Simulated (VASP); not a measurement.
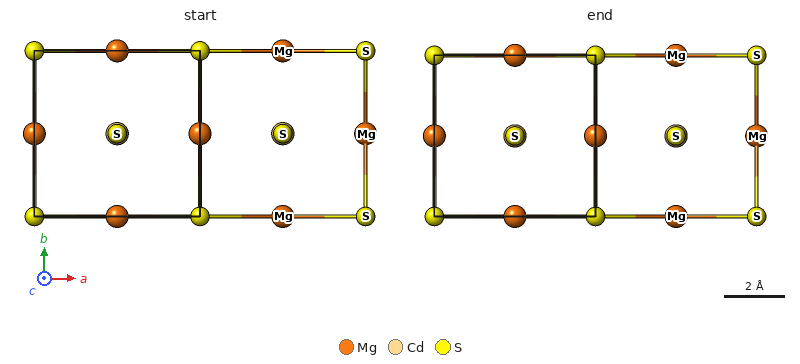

The structure of crystalline Mg2CdS3 (a generated structure, set up in P4/mmm) before (left) and after (right) a relaxation, at one scale.

The picture is a ball-and-stick view of the cell of the calculation, repeated 2 × 1 × 1 with one cell outlined, seen along the c axis.

The run lets cell and atoms move.

Theory: Kohn-Sham DFT of a periodic cell, PBE, VASP PAW PBE potentials, recommended in VASP 6.6.1.

Input file:
```
SYSTEM = Mg2CdS3
  PREC = Normal
  ENCUT = 520
  EDIFF = 1E-4
  ISMEAR = 0
  SIGMA = 0.15
  LREAL = .FALSE.
  LASPH = .TRUE.
  NELM = 60
  ALGO = Fast
  ISIF = 3
  LWAVE = .FALSE.
  LCHARG = .FALSE.
  GGA = PE
  IBRION = 2
  NSW = 24
  EDIFFG = -0.08
```

Launched with:
```bash
cat potpaw_PBE.64/Mg/POTCAR potpaw_PBE.64/Cd/POTCAR potpaw_PBE.64/S/POTCAR > POTCAR
mpirun -np 1 vasp_std > vasp.out
```

Summarise the run.

The largest moves relative to the cell, 0.046 Å, are those of S atoms. Mg and Cd stay in place. Cell: a = b 5.552 → 5.402 Å (−2.7 %), c 4.884 → 4.893 Å (+0.2 %). Volume −5.1 %. Near-neighbour distances that change, for instance: S–S 2.284 → 2.196 Å, Mg–S 3.002 → 2.915 Å, Cd–Mg 2.776 → 2.701 Å, Cd–S 2.442 → 2.447 Å. The space group stays P4/mmm (No. 123). After 7 geometry steps the energy has fallen by 11.6 meV per atom. Largest force component: 0.22 eV/Å at the start, 0.047 eV/Å at the end. The pressure goes from −1.84 to 0.23 GPa.

Limits of the set-up: without a dispersion correction the spacing of layers or molecules that only dispersion holds together is unreliable.

Cost: the PBE cell relaxation behind this (6 atoms in its input) took 37 s of wall time on one MPI rank of Intel Xeon Platinum 8488C (Sapphire Rapids). The host was shared with other jobs, which can slow a run.
